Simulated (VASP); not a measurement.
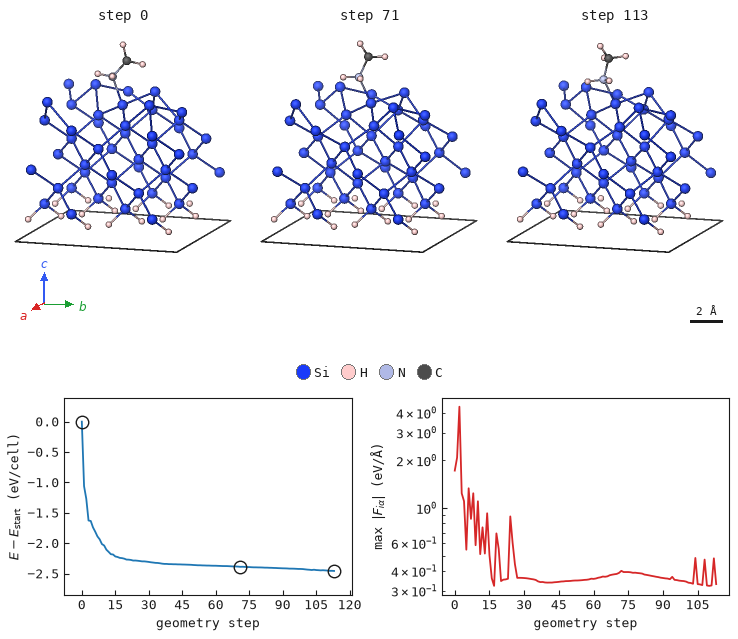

Frames of a relaxation of a slab of composition Si48H21CN, marked on the history of the run. A ball-and-stick model of the cell of the calculation, outlined in the plane, without the vacuum (origin shifted), seen slightly off an axis.

The run lets the atoms move in a fixed cell. 24 atoms are held fixed.

Method: Kohn-Sham DFT of a periodic cell, PBE with D3(BJ), VASP PAW PBE potentials, recommended in VASP 6.6.1.

Input file:
```
SYSTEM = Si48H21CN
PREC = Accurate
ENCUT = 400
EDIFF = 1E-7
ISMEAR = 0
SIGMA = 0.05
LREAL = Auto
LASPH = .True.
NELM = 80
ALGO = Fast
ISIF = 2
LWAVE = .False.
LCHARG = .False.
GGA = PE
IVDW = 12
IBRION = 2
NSW = 120
EDIFFG = -0.03
ISYM = 0
NCORE = 4
```

Command:
```bash
cat potpaw_PBE.64/Si/POTCAR potpaw_PBE.64/H/POTCAR potpaw_PBE.64/N/POTCAR potpaw_PBE.64/C/POTCAR > POTCAR
mpirun -np 8 vasp_gam > vasp.out
```

Q: Describe the path.

A: The run was cut off at its time limit before the relaxation converged, so the last structure is only a point on the way. Over 113 geometry steps the energy falls by 2.457 eV per cell of the calculation. The largest force component goes from 1.7 to 0.33 eV/Å. An H atom moves most: 1.05 Å within the plane. By element the largest moves are H 1.05 Å, C 0.70 Å, N 0.32 Å, Si 0.28 Å. The cell doesn't change. Among the contacts that change: Si–Si 2.605 → 2.374 Å, Si–Si 2.264 → 2.360 Å, Si–Si 2.412 → 2.336 Å, N–Si 2.038 → 1.970 Å. Bond angles that change, for instance: Si–Si–N 94.5° → 106.1°, Si–Si–Si 96.5° → 107.1°, Si–Si–Si 109.5° → 99.8°. From step 0 to 71: an H atom moves most (0.64 Å), energy −2.389 eV per cell of the calculation. From step 71 to 113: an H atom moves most (0.63 Å), energy −67.7 meV per cell of the calculation.

| step | E − E(0), meV/atom | largest force component, eV/Å |
| --- | --- | --- |
| 0 | 0.00 | 1.7263 |
| 1 | -14.96 | 2.0862 |
| 2 | -17.89 | 4.3734 |
| 3 | -22.91 | 1.2400 |
| 4 | -23.02 | 1.1056 |
| 5 | -24.51 | 0.5463 |
| 6 | -25.50 | 1.3345 |
| 7 | -26.60 | 0.8548 |
| 8 | -27.27 | 1.2411 |
| 9 | -28.37 | 0.5830 |
| 10 | -28.71 | 1.1048 |
| 15 | -31.24 | 0.5035 |
| 21 | -31.98 | 0.3533 |
| 26 | -32.30 | 0.4424 |
| 32 | -32.66 | 0.3587 |
| 37 | -32.97 | 0.3409 |
| 43 | -33.08 | 0.3401 |
| 48 | -33.16 | 0.3458 |
| 53 | -33.29 | 0.3489 |
| 59 | -33.39 | 0.3582 |
| 64 | -33.47 | 0.3696 |
| 70 | -33.59 | 0.3839 |
| 75 | -33.70 | 0.3946 |
| 80 | -33.79 | 0.3877 |
| 86 | -33.90 | 0.3710 |
| 91 | -34.00 | 0.3599 |
| 97 | -34.13 | 0.3483 |
| 102 | -34.33 | 0.3365 |
| 108 | -34.43 | 0.4731 |
| 113 | -34.60 | 0.3311 |

Timing: the PBE+D3(BJ) relaxation behind this (71 atoms in its input) was stopped at its time limit after 70 min of wall time on 8 MPI ranks of Intel Xeon Platinum 8488C (Sapphire Rapids). The host was shared with other jobs, which can slow a run.
